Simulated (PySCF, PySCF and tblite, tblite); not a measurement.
# C8H4Cl2S2: telling isomers apart by computed NMR, part 2 of 3

PySCF and tblite. Atoms count from 0. The steps go on from the part before.

## 7. Shieldings, isomer B, conformer 1: PBE0/pcSseg-1

The job: settings as JSON, then the geometry in Å.

```
{"job": {"xc": "PBE0", "basis": "pcSseg-1", "kind": "nmr", "pop": false}, "charge": 0, "multiplicity": 1}
C     -2.915628     0.819352    -0.107628
C     -3.131544    -0.508276    -0.280379
S     -1.672232    -1.409775    -0.316855
C     -0.712546     0.026943    -0.092737
C     -1.542422     1.123907    -0.001478
Cl    -0.978588     2.729278     0.221811
C      0.712044    -0.023966    -0.025155
S      1.672888     1.412297     0.196720
C      3.131348     0.508880     0.166145
C      2.914217    -0.818909    -0.003756
C      1.540953    -1.121954    -0.112770
Cl     0.976024    -2.727076    -0.334722
H     -3.686951     1.564648    -0.054959
H     -4.066428    -1.019483    -0.390326
H      4.066894     1.018852     0.276363
H      3.684372    -1.565774    -0.051578
```

What it wrote:

```text
coarse grid: 17664 points
cycle   1  E = -2022.8512485064  dE =  2.629e+00  |g| = 3.724e-01  |ddm| = 4.914e+00
cycle   2  E = -2022.8373911018  dE =  1.386e-02  |g| = 4.429e-01  |ddm| = 8.844e-01
cycle   3  E = -2022.8822255836  dE = -4.483e-02  |g| = 1.254e-01  |ddm| = 5.999e-01
cycle   4  E = -2022.8858128552  dE = -3.587e-03  |g| = 5.877e-02  |ddm| = 2.231e-01
cycle   5  E = -2022.8866730111  dE = -8.602e-04  |g| = 1.146e-02  |ddm| = 7.467e-02
cycle   6  E = -2022.8867053936  dE = -3.238e-05  |g| = 2.908e-03  |ddm| = 2.064e-02
cycle   7  E = -2022.8867066187  dE = -1.225e-06  |g| = 1.689e-03  |ddm| = 5.331e-03
final grid: 158136 points
cycle   8  E = -2022.9616692506  dE = -4.557e-05  |g| = 9.690e-03  |ddm| = 7.225e-02
cycle   9  E = -2022.9616468986  dE =  2.235e-05  |g| = 1.305e-02  |ddm| = 2.475e-02
cycle  10  E = -2022.9616904100  dE = -4.351e-05  |g| = 1.619e-03  |ddm| = 1.821e-02
cycle  11  E = -2022.9616909066  dE = -4.966e-07  |g| = 7.223e-04  |ddm| = 3.282e-03
cycle  12  E = -2022.9616910404  dE = -1.338e-07  |g| = 1.502e-04  |ddm| = 9.612e-04
cycle  13  E = -2022.9616910455  dE = -5.114e-09  |g| = 6.188e-05  |ddm| = 2.394e-04
cycle  14  E = -2022.9616910464  dE = -8.549e-10  |g| = 1.912e-05  |ddm| = 7.133e-05
converged SCF energy = -2022.9616910464

GIAO shielding tensors (ppm)
atom      isotropic    diamagn.    paramagn.     s11        s22        s33       span
  0 C       54.282     248.051    -193.769    -22.666     47.771    137.741    160.407
  1 C       56.247     264.520    -208.272    -41.432     58.174    151.999    193.431
  2 S      275.470    1054.996    -779.526    165.897    269.028    391.486    225.589
  3 C       49.366     254.790    -205.424    -15.622     32.869    130.851    146.473
  4 C       54.995     248.430    -193.435     -8.142     71.033    102.093    110.235
  5 Cl     736.150    1146.991    -410.840    519.877    791.640    896.933    377.055
  6 C       49.384     254.791    -205.407    -15.628     32.872    130.908    146.536
  7 S      275.527    1055.001    -779.474    165.955    269.218    391.408    225.453
  8 C       56.243     264.488    -208.245    -41.408     58.174    151.964    193.372
  9 C       54.263     248.070    -193.808    -22.701     47.759    137.730    160.431
 10 C       54.978     248.446    -193.467     -8.170     71.060    102.044    110.215
 11 Cl     735.904    1146.981    -411.076    519.914    791.465    896.334    376.419
 12 H       24.604      29.471      -4.867     20.231     26.548     27.033      6.802
 13 H       24.563      30.070      -5.507     21.348     24.837     27.503      6.155
 14 H       24.561      30.070      -5.508     21.347     24.837     27.500      6.153
 15 H       24.603      29.474      -4.871     20.230     26.542     27.036      6.806
```

Run time: 51 s. Hardware: 1 thread of Arm Neoverse V2, shared host.

This run: HOMO -6.23 eV, LUMO -1.65 eV; dipole 0.00 D.

## 8. The ensemble, isomer B: properties at PBE0/pcSseg-1

The job: settings as JSON, then the geometry in Å.

```
{"job": {"study": "conf", "smiles": "Clc1ccsc1-c1sccc1Cl", "search": {"seed": 314, "n_embed": 200, "ff_keep": 30, "window": 2.5, "nmax": 7, "temps": [250, 298.15, 350], "t_ref": 298.15, "order": 0.001}, "level": {"nmr": {"xc": "PBE0", "basis": "pcSseg-1"}}, "kind": "conf"}, "charge": 0, "multiplicity": 1}
C     -2.915628     0.819352    -0.107628
C     -3.131544    -0.508276    -0.280379
S     -1.672232    -1.409775    -0.316855
C     -0.712546     0.026943    -0.092737
C     -1.542422     1.123907    -0.001478
Cl    -0.978588     2.729278     0.221811
C      0.712044    -0.023966    -0.025155
S      1.672888     1.412297     0.196720
C      3.131348     0.508880     0.166145
C      2.914217    -0.818909    -0.003756
C      1.540953    -1.121954    -0.112770
Cl     0.976024    -2.727076    -0.334722
H     -3.686951     1.564648    -0.054959
H     -4.066428    -1.019483    -0.390326
H      4.066894     1.018852     0.276363
H      3.684372    -1.565774    -0.051578
```

What it wrote:

```text
conformer  sym    E(xTB)   E(DFT)   G(298.15 K)  weight  dipole/D
    1     C2h     0.000    0.000    0.000   1.0000    0.004

mean shielding (ppm) by class
class atoms           250 K   298.15 K      350 K
  0 C  0,9           54.272     54.272     54.272
  1 C  1,8           56.245     56.245     56.245
  2 S  2,7          275.499    275.499    275.499
  3 C  3,6           49.375     49.375     49.375
  4 C  4,10          54.987     54.987     54.987
  5 Cl 5,11         736.027    736.027    736.027
  6 H  12,15         24.603     24.603     24.603
  7 H  13,14         24.562     24.562     24.562
```

The search (ETKDG and KDG, MMFF94s, GFN2-xTB) embedded 200 structures, kept 2 distinct ones after the force field and 2 after xTB; 1 was carried on (window 2.5 kcal/mol at the search's own energies). Energies: PBE0/pcSseg-1 with D3(BJ).

Conformer by conformer (298 K):

| no. | group | mirror pair | ΔE xTB | ΔE DFT | ΔG | weight (%) | μ (D) | S2–C3–C6–S7 (°) | A, B, C (GHz) |
| --- | --- | --- | --- | --- | --- | --- | --- | --- | --- |
| 1 | C2h | no | 0.00 | 0.00 | 0.00 | 100.0 | 0.00 | 180 | 0.77, 0.58, 0.33 |

Energies in kcal/mol. ΔG holds xTB vibrations and rotation, symmetry numbers and mirror pairs.

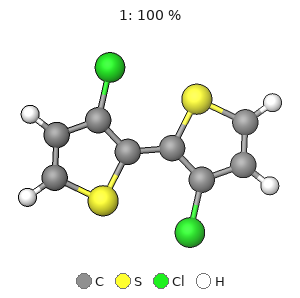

The one conformer.

Shifts against references run at the same level (³³S CS2 504, ¹H TMS 31.72, ³⁵Cl HCl 950, ¹³C TMS 186.9 ppm of shielding), by class of atoms, at 298 K:

| atoms | environment | average |
| --- | --- | --- |
| C3, C6 | substituted aromatic carbon next to the ring sulfur | 137.6 |
| C0, C9 | aromatic CH | 132.7 |
| C4, C10 | aromatic carbon bearing chlorine | 131.9 |
| C1, C8 | aromatic CH next to the ring sulfur | 130.7 |
| H13, H14 | hydrogen on an aromatic CH next to the ring sulfur | 7.15 |
| H12, H15 | hydrogen on an aromatic CH | 7.11 |
| S2, S7 | aromatic ring sulfur | 228 |
| Cl5, Cl11 | chlorine bonded to C | 214 |

Effective distances for nuclear Overhauser effects, ⟨r⁻⁶⟩^(−1/6) as a mean over all pairs of two classes, so longer than the nearest pair where a class holds remote atoms (Å): H12···H13 2.96.

## 9. GFN2-xTB relaxation, isomer C, conformer 1

The job: settings as JSON, then the geometry in Å.

```
{"job": {"xc": "GFN2-xTB", "basis": "xTB", "kind": "relax"}, "charge": 0, "multiplicity": 1}
C      2.987700     0.032800     0.608300
Cl     4.283700     0.053400     1.695900
C      3.107500     0.037700    -0.754900
S      1.573900     0.031900    -1.535800
C      0.723400     0.007300    -0.020500
C      1.615000     0.016500     1.027800
C     -0.724800    -0.006300     0.020700
S     -1.569400    -0.020100     1.528000
C     -3.094300    -0.045000     0.755900
C     -2.984300    -0.037200    -0.608300
Cl    -4.292500    -0.051000    -1.710800
C     -1.624700    -0.020700    -1.032300
H      4.001200     0.056000    -1.335000
H      1.325300     0.009400     2.068900
H     -4.010500    -0.046400     1.343500
H     -1.324800    -0.009400    -2.062900
```

What it wrote:

```text
step      E/eV     max force
  0    -945.48884    1.487
  1    -945.52837    0.374
  2    -945.53538    0.219
  3    -945.53977    0.176
  4    -945.54476    0.157
  5    -945.54763    0.144
  6    -945.54965    0.101
  7    -945.55112    0.094
  8    -945.55220    0.080
  9    -945.55275    0.056
 10    -945.55303    0.038
 11    -945.55303    0.038
 12    -945.55314    0.033
 13    -945.55341    0.029
 14    -945.55348    0.026
 15    -945.55359    0.017
 16    -945.55363    0.017
 17    -945.55365    0.015
 18    -945.55366    0.009
 19    -945.55368    0.009
 20    -945.55368    0.008
 21    -945.55369    0.008
 22    -945.55370    0.006
 23    -945.55370    0.004
```

Relaxing gained 0.065 eV and moved the atoms by 0.03 Å on average (rms).

GFN2-xTB relaxation, isomer C, conformer 2:

The job: settings as JSON, then the geometry in Å.

```
{"job": {"xc": "GFN2-xTB", "basis": "xTB", "kind": "relax"}, "charge": 0, "multiplicity": 1}
C      2.870100    -0.754800    -0.262000
Cl     3.955500    -2.053900    -0.319900
C      3.218600     0.569600    -0.346400
S      1.843000     1.601800    -0.272200
C      0.758700     0.265300    -0.093800
C      1.451900    -0.931300    -0.123500
C     -0.674900     0.431200     0.014500
S     -1.410700     1.900400     0.532000
C     -2.983300     1.235800     0.406600
C     -2.967300    -0.070400    -0.005700
Cl    -4.345100    -1.050700    -0.246600
C     -1.641600    -0.540800    -0.229000
H      4.193900     0.995400    -0.451200
H      0.987900    -1.901200    -0.032800
H     -3.855400     1.852200     0.646300
H     -1.409100    -1.539800    -0.554100
```

What it wrote:

```text
step      E/eV     max force
  0    -945.40260    1.509
  1    -945.45605    0.358
  2    -945.46386    0.205
  3    -945.46701    0.159
  4    -945.47166    0.174
  5    -945.47392    0.154
  6    -945.47557    0.093
  7    -945.47651    0.070
  8    -945.47701    0.049
  9    -945.47726    0.042
 10    -945.47751    0.042
 11    -945.47780    0.042
 12    -945.47808    0.041
 13    -945.47831    0.043
 14    -945.47850    0.033
 15    -945.47850    0.033
 16    -945.47859    0.027
 17    -945.47878    0.025
 18    -945.47884    0.027
 19    -945.47900    0.032
 20    -945.47918    0.049
 21    -945.47941    0.056
 22    -945.47968    0.049
 23    -945.48000    0.040
 24    -945.48034    0.044
 25    -945.48065    0.044
 26    -945.48093    0.044
 27    -945.48122    0.043
 28    -945.48165    0.049
 29    -945.48223    0.064
 30    -945.48285    0.058
 31    -945.48328    0.048
 32    -945.48349    0.041
 33    -945.48365    0.030
 34    -945.48382    0.035
 35    -945.48396    0.026
 36    -945.48405    0.020
 37    -945.48412    0.024
 38    -945.48420    0.028
 39    -945.48430    0.029
 40    -945.48441    0.029
 41    -945.48453    0.029
 42    -945.48470    0.035
 43    -945.48495    0.043
 44    -945.48527    0.049
 45    -945.48558    0.042
 46    -945.48590    0.050
 47    -945.48626    0.054
 48    -945.48673    0.066
 49    -945.48728    0.058
 50    -945.48776    0.052
 51    -945.48806    0.041
 52    -945.48824    0.041
 53    -945.48841    0.045
 54    -945.48862    0.055
 55    -945.48894    0.051
 56    -945.48932    0.051
 57    -945.48963    0.051
 58    -945.49001    0.050
 59    -945.49035    0.056
 60    -945.49062    0.041
 61    -945.49078    0.027
 62    -945.49085    0.024
 63    -945.49088    0.016
 64    -945.49090    0.011
 65    -945.49092    0.012
 66    -945.49094    0.010
 67    -945.49096    0.012
 68    -945.49097    0.006
 69    -945.49098    0.005
 70    -945.49099    0.005
 71    -945.49099    0.005
 72    -945.49099    0.004
```

The energy fell by 0.088 eV, and the atoms moved 0.23 Å (root mean square).

## 10. Shieldings, isomer C, conformer 1: PBE0/pcSseg-1

The job: settings as JSON, then the geometry in Å.

```
{"job": {"xc": "PBE0", "basis": "pcSseg-1", "kind": "nmr", "pop": false}, "charge": 0, "multiplicity": 1}
C      2.937043     0.035514     0.598415
Cl     4.265501     0.049058     1.686669
C      3.079095     0.042244    -0.756275
S      1.557111     0.025657    -1.546940
C      0.713478     0.009603    -0.024322
C      1.593315     0.016851     1.025269
C     -0.714398    -0.008299     0.022365
S     -1.557688    -0.021135     1.545185
C     -3.079780    -0.038844     0.754939
C     -2.938110    -0.035212    -0.599768
Cl    -4.266820    -0.050555    -1.687360
C     -1.594512    -0.017712    -1.026931
H      3.984076     0.055807    -1.328493
H      1.290808     0.009098     2.056056
H     -3.984422    -0.050965     1.327553
H     -1.292295    -0.012167    -2.057773
```

What it wrote:

```text
coarse grid: 17664 points
cycle   1  E = -2022.8588512099  dE =  2.574e+00  |g| = 3.644e-01  |ddm| = 4.845e+00
cycle   2  E = -2022.8587760886  dE =  7.512e-05  |g| = 3.779e-01  |ddm| = 8.564e-01
cycle   3  E = -2022.8920763170  dE = -3.330e-02  |g| = 7.369e-02  |ddm| = 4.164e-01
cycle   4  E = -2022.8928387812  dE = -7.625e-04  |g| = 5.078e-02  |ddm| = 1.315e-01
cycle   5  E = -2022.8934789041  dE = -6.401e-04  |g| = 1.224e-02  |ddm| = 6.976e-02
cycle   6  E = -2022.8935170680  dE = -3.816e-05  |g| = 2.660e-03  |ddm| = 1.798e-02
cycle   7  E = -2022.8935181882  dE = -1.120e-06  |g| = 1.472e-03  |ddm| = 4.757e-03
final grid: 158136 points
cycle   8  E = -2022.9679498376  dE = -3.659e-05  |g| = 1.032e-02  |ddm| = 4.826e-02
cycle   9  E = -2022.9679225923  dE =  2.725e-05  |g| = 1.413e-02  |ddm| = 2.751e-02
cycle  10  E = -2022.9679746933  dE = -5.210e-05  |g| = 1.518e-03  |ddm| = 1.948e-02
cycle  11  E = -2022.9679751267  dE = -4.333e-07  |g| = 6.367e-04  |ddm| = 2.507e-03
cycle  12  E = -2022.9679752263  dE = -9.967e-08  |g| = 1.367e-04  |ddm| = 7.503e-04
cycle  13  E = -2022.9679752304  dE = -4.080e-09  |g| = 5.993e-05  |ddm| = 2.053e-04
cycle  14  E = -2022.9679752312  dE = -8.167e-10  |g| = 1.951e-05  |ddm| = 8.240e-05
converged SCF energy = -2022.9679752312

GIAO shielding tensors (ppm)
atom      isotropic    diamagn.    paramagn.     s11        s22        s33       span
  0 C       50.216     254.594    -204.378    -24.065     67.933    106.781    130.846
  1 Cl     754.814    1143.343    -388.529    517.731    724.105   1022.605    504.873
  2 C       60.011     260.668    -200.657    -23.351     68.382    135.003    158.354
  3 S      291.344    1056.301    -764.957    157.857    319.358    396.817    238.960
  4 C       40.050     257.844    -217.794    -27.512     21.702    125.959    153.470
  5 C       59.035     248.641    -189.606     -8.895     52.197    133.804    142.699
  6 C       40.053     257.838    -217.785    -27.496     21.703    125.952    153.448
  7 S      291.339    1056.304    -764.965    157.821    319.390    396.805    238.984
  8 C       60.023     260.671    -200.648    -23.337     68.381    135.024    158.362
  9 C       50.241     254.592    -204.351    -24.038     67.949    106.812    130.849
 10 Cl     754.956    1143.341    -388.385    517.971    724.350   1022.548    504.578
 11 C       59.053     248.633    -189.579     -8.864     52.192    133.831    142.695
 12 H       24.911      31.069      -6.158     21.035     26.560     27.138      6.103
 13 H       24.511      31.110      -6.599     19.165     24.314     30.055     10.890
 14 H       24.914      31.075      -6.162     21.037     26.564     27.139      6.102
 15 H       24.513      31.110      -6.597     19.169     24.318     30.053     10.884
```

Run time: 51 s. Hardware: 1 thread of Arm Neoverse V2, shared host.

This run: HOMO -6.41 eV, LUMO -1.97 eV; dipole 0.00 D.

## 11. Shieldings, isomer C, conformer 2: PBE0/pcSseg-1

The job: settings as JSON, then the geometry in Å.

```
{"job": {"xc": "PBE0", "basis": "pcSseg-1", "kind": "nmr", "pop": false}, "charge": 0, "multiplicity": 1}
C      2.839884    -0.725668    -0.336432
Cl     3.976268    -1.992873    -0.564924
C      3.195194     0.580619    -0.183797
S      1.819853     1.582200     0.023737
C      0.745471     0.219615    -0.096799
C      1.448093    -0.942472    -0.288639
C     -0.672927     0.381350     0.003461
S     -1.387244     1.948293     0.248363
C     -2.967182     1.283609     0.249094
C     -2.938212    -0.066738     0.070865
Cl    -4.350166    -1.043408     0.022044
C     -1.637518    -0.590837    -0.070411
H      4.178424     1.004419    -0.182221
H      0.998844    -1.911398    -0.392614
H     -3.820955     1.916595     0.378749
H     -1.435425    -1.634360    -0.218236
```

What it wrote:

```text
coarse grid: 17664 points
cycle   1  E = -2022.8550699318  dE =  2.577e+00  |g| = 3.763e-01  |ddm| = 4.891e+00
cycle   2  E = -2022.8449623012  dE =  1.011e-02  |g| = 4.317e-01  |ddm| = 9.209e-01
cycle   3  E = -2022.8888284735  dE = -4.387e-02  |g| = 9.774e-02  |ddm| = 5.700e-01
cycle   4  E = -2022.8908625556  dE = -2.034e-03  |g| = 5.206e-02  |ddm| = 1.901e-01
cycle   5  E = -2022.8915092998  dE = -6.467e-04  |g| = 1.337e-02  |ddm| = 6.559e-02
cycle   6  E = -2022.8915499251  dE = -4.063e-05  |g| = 4.359e-03  |ddm| = 1.952e-02
cycle   7  E = -2022.8915534402  dE = -3.515e-06  |g| = 2.312e-03  |ddm| = 7.635e-03
final grid: 158136 points
cycle   8  E = -2022.9667588396  dE = -4.199e-05  |g| = 1.028e-02  |ddm| = 6.208e-02
cycle   9  E = -2022.9667205776  dE =  3.826e-05  |g| = 1.549e-02  |ddm| = 2.697e-02
cycle  10  E = -2022.9667823166  dE = -6.174e-05  |g| = 2.404e-03  |ddm| = 2.066e-02
cycle  11  E = -2022.9667836245  dE = -1.308e-06  |g| = 9.178e-04  |ddm| = 3.696e-03
cycle  12  E = -2022.9667838325  dE = -2.080e-07  |g| = 1.279e-04  |ddm| = 1.154e-03
cycle  13  E = -2022.9667838348  dE = -2.317e-09  |g| = 9.143e-05  |ddm| = 2.698e-04
cycle  14  E = -2022.9667838370  dE = -2.215e-09  |g| = 1.164e-05  |ddm| = 1.090e-04
cycle  15  E = -2022.9667838370  dE = -3.001e-11  |g| = 3.770e-06  |ddm| = 2.120e-05
converged SCF energy = -2022.9667838370

GIAO shielding tensors (ppm)
atom      isotropic    diamagn.    paramagn.     s11        s22        s33       span
  0 C       49.605     254.754    -205.149    -25.194     67.857    106.151    131.346
  1 Cl     754.700    1143.668    -388.967    518.985    721.449   1023.667    504.682
  2 C       60.916     260.547    -199.632    -20.314     68.261    134.800    155.114
  3 S      290.210    1055.503    -765.293    157.948    323.925    388.757    230.809
  4 C       40.184     257.579    -217.395    -27.967     22.946    125.573    153.540
  5 C       59.469     248.519    -189.050     -6.895     48.900    136.402    143.297
  6 C       40.176     257.614    -217.437    -27.969     22.944    125.554    153.523
  7 S      290.302    1055.505    -765.203    157.894    324.029    388.982    231.089
  8 C       60.900     260.511    -199.611    -20.336     68.261    134.775    155.111
  9 C       49.571     254.750    -205.179    -25.244     67.839    106.118    131.361
 10 Cl     754.590    1143.680    -389.091    518.833    721.229   1023.707    504.873
 11 C       59.461     248.530    -189.069     -6.925     48.904    136.404    143.329
 12 H       24.980      30.931      -5.951     21.045     26.584     27.310      6.266
 13 H       24.453      31.976      -7.524     19.329     24.854     29.175      9.846
 14 H       24.979      30.925      -5.946     21.044     26.584     27.310      6.266
 15 H       24.450      31.980      -7.530     19.327     24.851     29.172      9.844
```

Run time: 53 s. Hardware: 1 thread of Arm Neoverse V2, shared host.

In short: HOMO -6.41 eV, LUMO -1.97 eV; dipole 1.15 D.

[end of part 2 of 3]
